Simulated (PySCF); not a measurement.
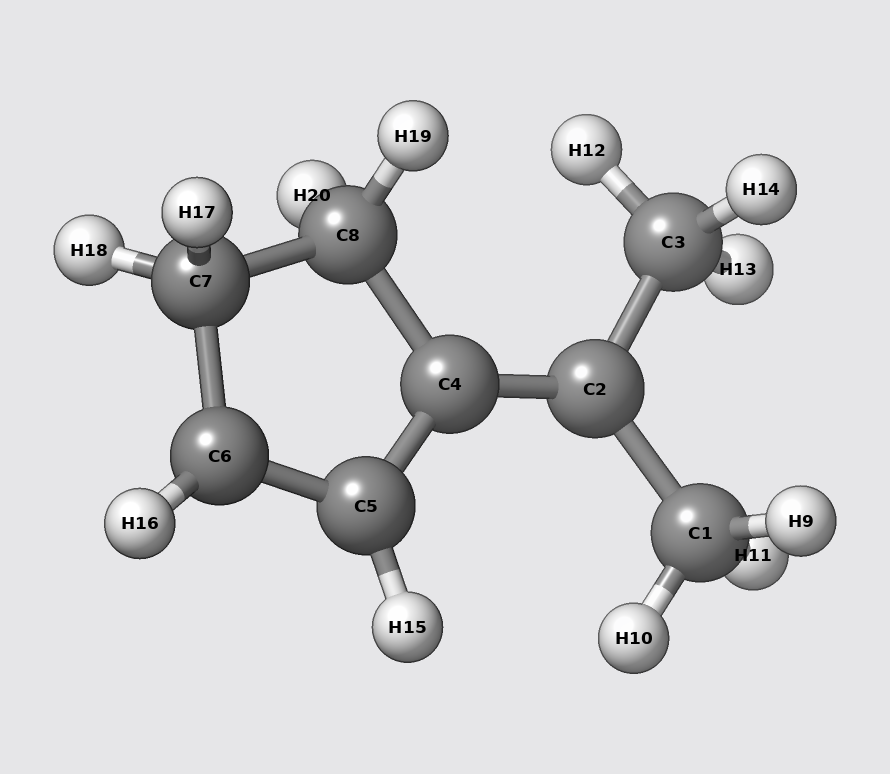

Charge −1, doublet. The geometry was computed by an optimisation with GFN2-xTB. No frequency run is at hand to confirm it as a minimum. Computed with UKS B3LYP, pcH-1 on C H, non-relativistic (PySCF 2.14.0). Fermi-contact and spin-dipolar terms alone, no spin-orbit part.

Question. Which nucleus has the largest dipolar (anisotropic) hyperfine coupling?

Answer. 13C at C6: principal values −40.8, −40.0, 80.8 MHz.

List the isotropic and dipolar parts for the nuclei with the largest dipolar parts, one of each equivalent set.

| atom | isotope | a_iso (MHz) | dipolar part (MHz) |
| --- | --- | --- | --- |
| C6 | 13C | 44.4 | −40.8, −40.0, 80.8 |
| C2 | 13C | 35.1 | −30.6, −30.0, 60.6 |
| H16 | 1H | −29.9 | −20.9, 1.6, 19.3 |
| C4 | 13C | −5.8 | −9.9, −6.7, 16.6 |
| C5 | 13C | −8.5 | −9.2, −6.9, 16.1 |
| H15 | 1H | −6.9 | −3.7, −2.5, 6.2 |
| H18 | 1H | 36.5 | −2.8, −2.2, 4.9 |
| H17 | 1H | 45.5 | −3.0, −1.7, 4.6 |

Time and hardware: the PySCF run behind this (20 atoms in its input) took 1.8 min of wall time on one thread of Arm Neoverse V1, with a peak memory of 1.1 GiB. The host was shared, so the time is rough.
